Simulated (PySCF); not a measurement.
## Electronic structure of C4H7N3Si (SMILES Cc1nncc([SiH3])n1) in real space

```json
{"atom": "C", "x (Å)": "-2.6266", "y (Å)": "-0.4904", "z (Å)": "0.3801"}
{"atom": "C", "x (Å)": "-1.3393", "y (Å)": "0.2027", "z (Å)": "0.0975"}
{"atom": "N", "x (Å)": "-1.3831", "y (Å)": "1.4986", "z (Å)": "-0.1727"}
{"atom": "N", "x (Å)": "-0.2746", "y (Å)": "2.1342", "z (Å)": "-0.4280"}
{"atom": "C", "x (Å)": "0.8670", "y (Å)": "1.4781", "z (Å)": "-0.4136"}
{"atom": "C", "x (Å)": "0.9211", "y (Å)": "0.1095", "z (Å)": "-0.1130"}
{"atom": "Si", "x (Å)": "2.5008", "y (Å)": "-0.9391", "z (Å)": "-0.0633"}
{"atom": "N", "x (Å)": "-0.2165", "y (Å)": "-0.5187", "z (Å)": "0.1443"}
{"atom": "H", "x (Å)": "-3.4569", "y (Å)": "0.1713", "z (Å)": "0.1535"}
{"atom": "H", "x (Å)": "-2.6931", "y (Å)": "-1.4009", "z (Å)": "-0.2106"}
{"atom": "H", "x (Å)": "-2.6619", "y (Å)": "-0.7712", "z (Å)": "1.4315"}
{"atom": "H", "x (Å)": "1.7536", "y (Å)": "2.0522", "z (Å)": "-0.6392"}
{"atom": "H", "x (Å)": "3.6213", "y (Å)": "-0.0142", "z (Å)": "0.1197"}
{"atom": "H", "x (Å)": "2.3775", "y (Å)": "-1.8802", "z (Å)": "1.0434"}
{"atom": "H", "x (Å)": "2.6063", "y (Å)": "-1.6238", "z (Å)": "-1.3516"}
```

Geometry: GFN2-xTB.

Level of theory: PySCF 2.14.0, CAM-B3LYP/def2-SVPD, SCF density, gas phase.

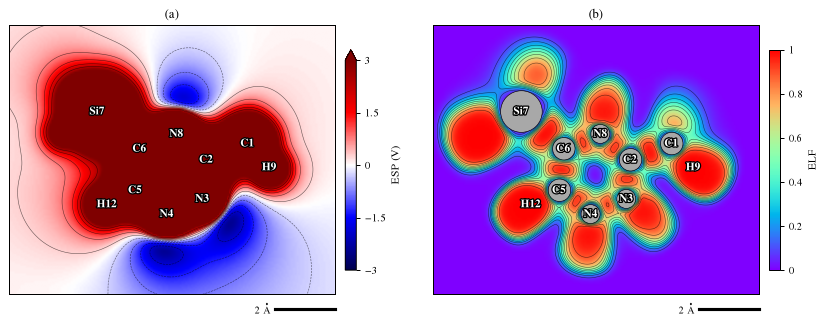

Figure 1. (a) electrostatic potential; (b) ELF on the plane of atoms C2, N3 and N4. Grey discs cover the atomic cores in the ELF map.

> What do the fields say about this system?

- The plane passes through C, N, Si and H nuclei.
- N–N (1.30 Å): the ELF peaks at about 0.90 between the atoms; localised, covalent bonding.
- C–N (1.32 Å): the ELF peaks at about 0.90 between the atoms (a covalent bond).
- C–C (1.40 Å): the ELF peaks at about 0.95 between the atoms; a covalent bond.
- C–Si (1.90 Å): the ELF peaks at about 1 between the atoms; a covalent bond.
- C–H (1.08 Å): the ELF climbs to about 1 towards the hydrogen, as it does in any bond to H: a covalent bond by its length.
- The ELF also peaks beside N4, N3 and N8, away from the bonds: lone-pair regions.
- In this plane, outside the dense part of the molecule, the potential is most negative (−2.4 V) near N3.

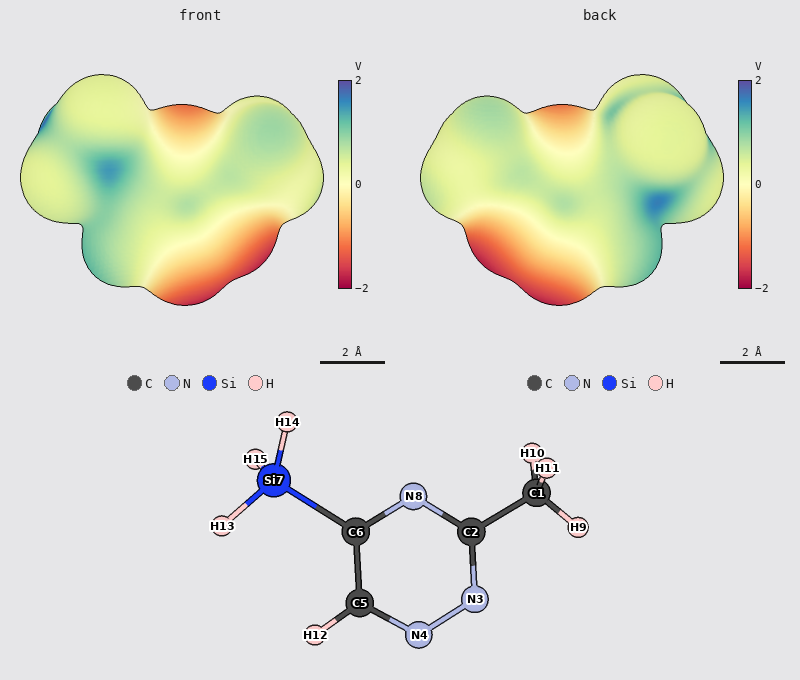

Figure 2. The electrostatic potential painted on the density surface at 0.002 e/bohr³, seen from the front and from behind; the colour scale runs from red (negative) to blue (positive). The bare structure is drawn below in the same view.

> Which sites attract a positive test charge, and which a negative one?

A positive charge is drawn to the negative regions and a negative charge to the positive ones. The most negative region (about −1.7 V) lies over N3 and N4, the most positive (about +1.6 V) over Si7.

Timing: the TDDFT CAM-B3LYP/def2-SVPD run behind this (15 atoms in its input) took 89 s of wall time on one thread of Arm Neoverse N1, with a peak memory of 1 GiB. The host was shared with other jobs.
